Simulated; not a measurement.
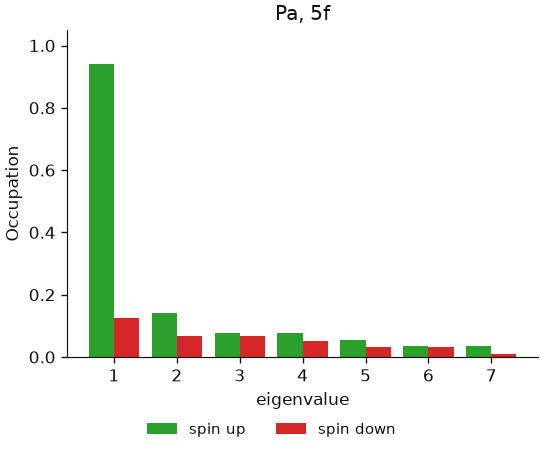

Eigenvalues of the local occupation matrix of the f shell (Löwdin-orthogonalised atomic projectors). System: PaCuO₂, space group R-3m (No. 166), 4 atoms in the cell, NaFeO2 type. Level of theory: DFT PBE+U, scalar-relativistic, plane waves, PAW, Ueff = 3 eV on Pa f, spin-polarised, 6×6×6 k mesh, 420 eV cutoff.

Counting eigenvalues over 0.6 as filled, Pa has 1 filled f state (f¹), 1 up and 0 down; the eigenvalues sum to 1.7. The small eigenvalues come from mixing with neighbours' orbitals.

The structure was built from a prototype or by substitution, so it need not be a known phase. The k mesh is coarse for this system. Spin-orbit coupling is left out, which matters for Pa. Open shells can settle in several states, and this one need not be the lowest.

A run of the PBE+U single point behind this (4 atoms in its input) took 15 s (wall time) on 2 threads of Arm Neoverse V2, with a peak memory of 0.55 GiB. The host was shared, so the time is rough. The program was a development build.
